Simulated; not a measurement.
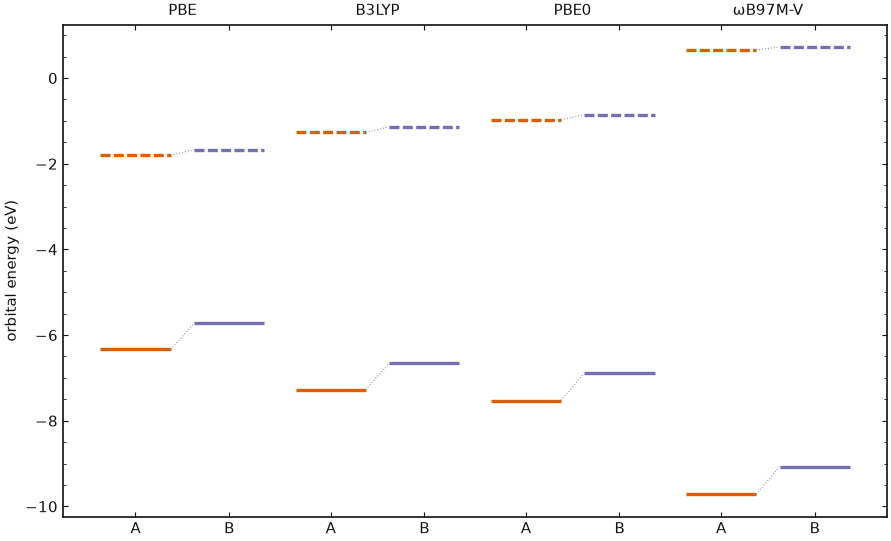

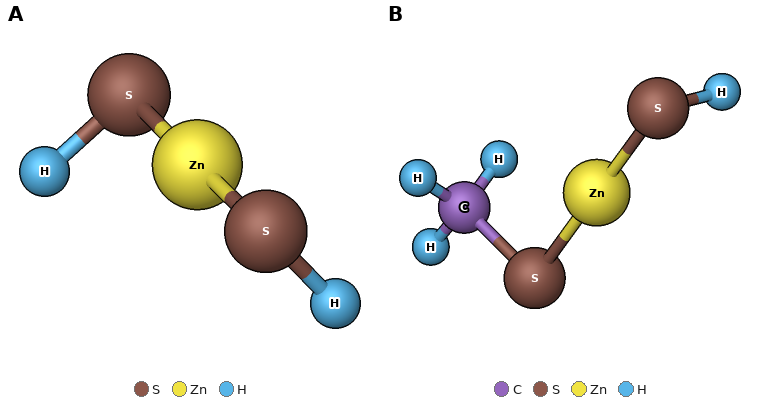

One change: A, ZnH₂S₂ (SMILES [SH][Zn][SH]), becomes B, CH₄S₂Zn (SMILES C[S][Zn][SH]). H on S is replaced by CH₃. HOMO (solid) and LUMO (dashed) computed in def2-TZVPP at PBE0-D4/def2-TZVP geometries, both minima by their frequencies, gas phase. Empty levels above zero depend strongly on the basis.

Q: What does the change do to HOMO and LUMO?

A: PBE: the HOMO rises by 0.61 eV, the LUMO rises by 0.13 eV, and the separation goes from 4.53 to 4.05 eV. B3LYP: the HOMO rises by 0.62 eV, the LUMO rises by 0.13 eV, and the separation goes from 6.00 to 5.52 eV. PBE0: the HOMO rises by 0.64 eV, the LUMO rises by 0.11 eV, and the separation goes from 6.56 to 6.03 eV. ωB97M-V: the HOMO rises by 0.65 eV, the LUMO rises by 0.07 eV, and the separation goes from 10.37 to 9.79 eV.

Q: Do the functionals agree on the effect?

A: They agree on the direction for both levels; the HOMO shift lies between 0.61 and 0.65 eV and the LUMO shift between 0.07 and 0.13 eV, while the separations themselves differ by up to 5.8 eV between functionals.

Note: one conformer of each flexible molecule.
